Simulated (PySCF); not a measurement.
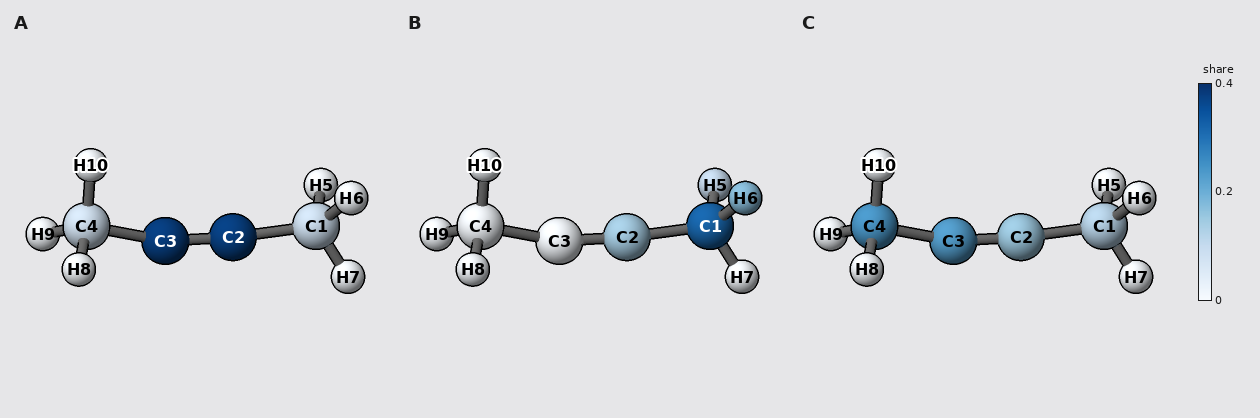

Each panel colours the atoms by their Löwdin share in one orbital (up to four of the largest shares; other atoms are shown as zero). Geometry: a frame of a GFN2-xTB molecular-dynamics simulation, not a minimum. Method: PBE0/def2-SVPD (PySCF 2.14.0).

The panels show the HOMO, LUMO, LUMO+1, in some order. Which is which?

A: HOMO, −7.19 eV; C3 0.38, C2 0.37, C1 0.08, C4 0.07
B: LUMO+1, 1.04 eV; C1 0.32, H6 0.17, C2 0.14, H5 0.09
C: LUMO, 0.67 eV; C4 0.24, C3 0.23, C2 0.15, C1 0.12

Run time: the TDDFT PBE0/def2-SVPD run behind this (10 atoms in its input) took 4.5 s of wall time on one thread of Arm Neoverse V2, with a peak memory of 0.55 GiB. The host was shared with other jobs, which can slow a run.
